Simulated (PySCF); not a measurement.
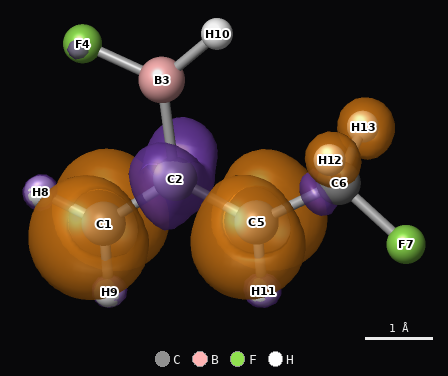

*C₄H₆BF₂ (SMILES [CH2]/C(BF)=C/CF) (doublet). Isosurfaces of the spin density (α minus β) at +0.02 (orange) and −0.02 e/Å³ (purple), seen at a tilt.*

Geometry: GFN2-xTB.

Theory: PySCF 2.14.0, density-fitted response routines, UKS B3LYP, pcH-1 on B C F H, non-relativistic, mean-field spin-orbit, GIAO.

```xyz
13

C    -1.7040   -1.1008   -0.1012
C    -0.6672   -0.1878   -0.0278
B    -1.0186    1.3375    0.0336
F    -2.2854    1.6937    0.0362
C     0.6479   -0.6500   -0.0145
C     1.8550    0.2072    0.0594
F     2.9917   -0.5621    0.0991
H    -2.7268   -0.7729   -0.1127
H    -1.5202   -2.1607   -0.1497
H    -0.2388    2.2149    0.0774
H     0.8415   -1.7124   -0.0625
H     1.8682    0.8318    0.9634
H     1.9522    0.8622   -0.8183
```

Describe the spin distribution.

The unpaired spin (1 electron) lies mostly on C1 (about 0.4) and C5 (about 0.4), in electrons by Hirshfeld's partition.

Time and hardware: the PySCF run behind this (13 atoms in its input) needed 33 s of wall time on one thread of Arm Neoverse V2, with a peak memory of 0.9 GiB. The host was shared, so the time is rough.
